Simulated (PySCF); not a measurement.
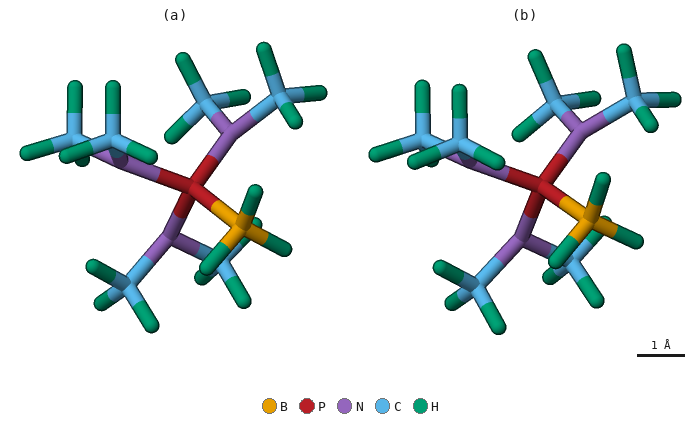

The structure of C₆H₂₁BN₃P before (left) and after (right) a relaxation, at one scale.

The picture is a stick view, seen at a tilt.

The start comes from GFN2-xTB. Its atoms were then displaced at random by about 0.01 Å.

Computed with PBE0-D3(BJ)/def2-SVP geometry optimisation, gas phase (PySCF). 

Q: What changed between the two?

A: After 8 geometry steps the energy has fallen by 6.89 kcal/mol. The atom that moves furthest after the best rigid fit is an H atom (0.27 Å). Largest moves by element: H 0.27 Å, B 0.16 Å, C 0.14 Å, N 0.07 Å, P 0.04 Å. Near-neighbour distances that change, for instance: B–H 1.160 → 1.222 Å, B–H 1.185 → 1.226 Å, C–H 1.067 → 1.107 Å, B–P 1.927 → 1.900 Å. Bond angles that change, for instance: H–B–H 116.7° → 113.2°, C–N–C 111.8° → 115.2°, P–N–C 114.1° → 117.3°.

Cost: the PBE0-D3(BJ)/def2-SVP geometry optimisation behind this (32 atoms in its input) needed 8.8 min of wall time on one thread of Arm Neoverse V1, with a peak memory of 1.7 GiB. The host was shared with other jobs.
